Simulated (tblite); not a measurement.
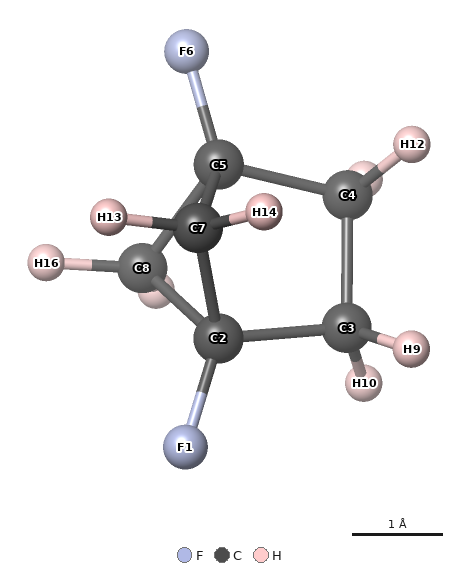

C$_{6}$H$_{8}$F$_{2}$, before the relaxation. A ball-and-stick model, seen at a tilt.

Theory: tblite, GFN2-xTB geometry optimisation, gas phase.

```xyz
16

F     1.5318   -0.5805   -1.7534
C     0.6635   -0.2767   -0.7763
C     0.3683    1.2021   -0.5985
C    -0.6148    1.1150    0.5728
C    -0.5948   -0.4102    0.7755
F    -1.3703   -0.8696    1.7570
C     0.9013   -0.8201    0.6673
C    -0.6942   -1.0041   -0.6568
H     1.2547    1.7874   -0.3518
H    -0.1212    1.6310   -1.4856
H    -1.6130    1.4798    0.3237
H    -0.2471    1.6368    1.4641
H     1.1099   -1.8927    0.7686
H     1.6096   -0.2684    1.2941
H    -1.5113   -0.6199   -1.2916
H    -0.6800   -2.1007   -0.7204
```

Q: Predict the outcome.

A: The largest move after the best rigid fit is that of H14, 0.087 Å. Largest moves by element: H 0.087 Å, F 0.075 Å, C 0.060 Å. Near-neighbour distances that change, for instance: C5–F6 1.333 → 1.361 Å, C2–C7 1.561 → 1.536 Å, F1–C2 1.342 → 1.361 Å, C5–C8 1.554 → 1.536 Å. Bond angles that change, for instance: C7–C5–C8 84.1° → 88.1°, C2–C8–H16 117.0° → 113.3°, C3–C2–C8 106.2° → 103.0°. Over 20 geometry steps the energy falls by 0.184 eV. Cost: 0.09 s on 1 thread of Arm Neoverse V2, with other jobs on the host.

The structure at the end:

```xyz
16

F     1.5329   -0.6554   -1.7522
C     0.6672   -0.3106   -0.7598
C     0.3660    1.1825   -0.6051
C    -0.6142    1.0850    0.5852
C    -0.5868   -0.4352    0.7645
F    -1.3594   -0.9421    1.7640
C     0.9113   -0.7661    0.6869
C    -0.7245   -0.9554   -0.6744
H     1.2636    1.7531   -0.3729
H    -0.0905    1.5973   -1.5022
H    -1.6134    1.4449    0.3461
H    -0.2589    1.6027    1.4745
H     1.1228   -1.8271    0.7739
H     1.5950   -0.1832    1.2980
H    -1.5171   -0.5433   -1.2928
H    -0.7017   -2.0383   -0.7451
```

After the run, drawn alike:

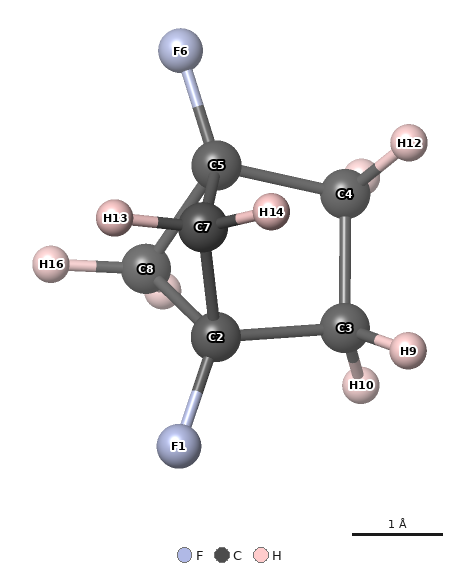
